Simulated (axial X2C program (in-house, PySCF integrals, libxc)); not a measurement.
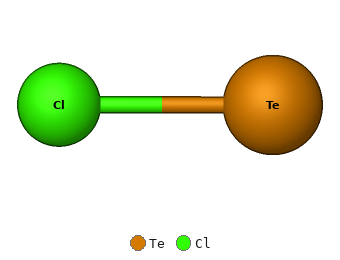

The molecule at the reference distance of 2.465 Å.

## Relativistic diatomic calculation for TeCl⁻

System: TeCl⁻, single determinant with Ω = 1 (not the lowest found). The distance is the PBE0 minimum at charge −1.
Method: expectation values, HF and Kohn-Sham, two-component X2C with atomic mean-field Coulomb and Gaunt terms, Te dyall-acv3z, Cl dyall-av3z (cores contracted) (axial X2C program (in-house, PySCF integrals, libxc)).

## Summary

- outcome: converged; the levels of theory disagree widely; a filled level lies above zero
- hardware: 1 thread of Arm Neoverse V2, 128 GiB of memory available, shared host
- wall time: 3.5 s
- peak memory: 0.37 GiB

## Remarks

The highest filled level (PBE0, up to 0.67 eV) lies above zero. That is common for anions, where the functional's self-interaction leaves the outer electrons unbound; only the finite basis holds them, so such levels depend on it.

## Input
```
{"zs": [52, 17], "q": -1, "bas": ["dyall-acv3z", "dyall-av3z"], "r0": 2.35, "levels": ["PBE0", "HF", "PBE", "BHandHLYP", "BP86"], "nst": 3}
```

The line is the task of a batch: nuclear charges, charge, bases, the levels to run, a first guess of the distance and further settings. This report covers the levels named above. The log is that of the reference distance, started from orbitals converged before.

Launched within a batch (the task file carries these settings):
```bash
python <driver script> task.json out
```

## Log
```
two-component X2C + atomic mean field  PBE0
basis functions 202  fitting functions 1007  grid points 5081
iter        total energy     max residual
   1      -7252.096343130     7.94e-06
   2      -7252.096343132     9.23e-06
   3      -7252.096343134     1.37e-06
converged
one-electron -10344.25012180  Coulomb 3112.16950064  exact exchange -50.63283832  xc functional -155.03662931  nuclear repulsion 189.77389633  atomic mean-field constant -4.12015068
```

## Expectation values by level of theory

```
                                             quantity   PBE0     HF    PBE  BHandHLYP   BP86
effective field for an electron dipole moment (GV/cm)  −10.2  −12.9  −8.92      −11.0  −9.06
           field gradient at the first nucleus (a.u.)   3.42   4.02   3.52       3.42   3.50
          field gradient at the second nucleus (a.u.)   1.31   1.19   1.30       1.28   1.28
                           A∥/gI, first nucleus (MHz)  −61.5   −309   18.0       −122   16.9
                          A∥/gI, second nucleus (MHz)   −217   −268   −187       −246   −187
```

Each column comes from one determinant with 2 or more unpaired spinors, which can mix states, in a basis with contracted cores. The levels disagree widely: A∥/gI at the first nucleus runs from −309 to 18.0 MHz. They may not all have settled in the same state, and these values aren't reliable properties of the molecule.

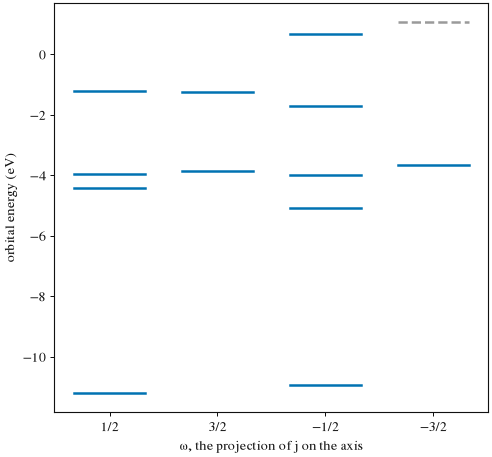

Orbital energies (PBE0) near the frontier at 2.46 Å, filled (solid) and empty (dashed). The highest filled spinor (−1/2; 56 % Te p, 18 % Cl p) lies at 0.67 eV, the lowest empty one (−3/2; 84 % Te p, 7 % Cl p) at 1.07 eV. A filled level above zero is held only by the finite basis .
